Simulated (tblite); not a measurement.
```xyz
17
charge 0, multiplicity 1
C     0.0280    1.5103   -0.7611
N     0.1917    0.3586    0.1246
C     1.4714    0.1753    0.6367
O     2.3488    0.9742    0.4850
C     1.7940   -1.1719    1.3496
F     1.3781   -1.2142    2.6114
F     1.3115   -2.2289    0.6889
F     3.1210   -1.3103    1.3713
C    -0.8836   -0.4196    0.5024
O    -0.9028   -1.1860    1.4181
C    -2.1680   -0.2519   -0.3723
F    -2.6996    0.9754   -0.2948
F    -1.9223   -0.4958   -1.6673
F    -3.0915   -1.1104    0.0296
H    -0.6603    2.2327   -0.3252
H     1.0046    1.9781   -0.8730
H    -0.3279    1.1965   -1.7405
```

Work out the structure from the coordinates.

The molecule is C5H3F6NO2. SMILES: `CN(C(=O)C(F)(F)F)C(=O)C(F)(F)F`. It has no ring. Among its groups: amide, C–F bond. This geometry has C1 symmetry. Coordination: 3 C tetrahedral; 1 N trigonal planar; 2 C trigonal planar.

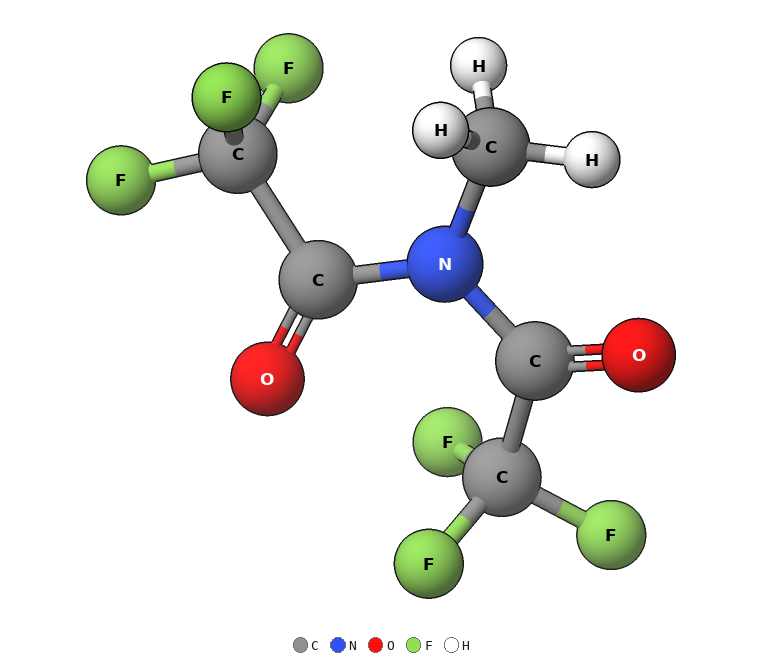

Figure made from data computed with tblite.

Time and hardware: the GFN2-xTB harmonic vibrations run behind this (17 atoms in its input) took 0.7 s of wall time on 2 threads of AMD EPYC 9R14, with a peak memory of 0.18 GiB. The host was shared with other jobs.
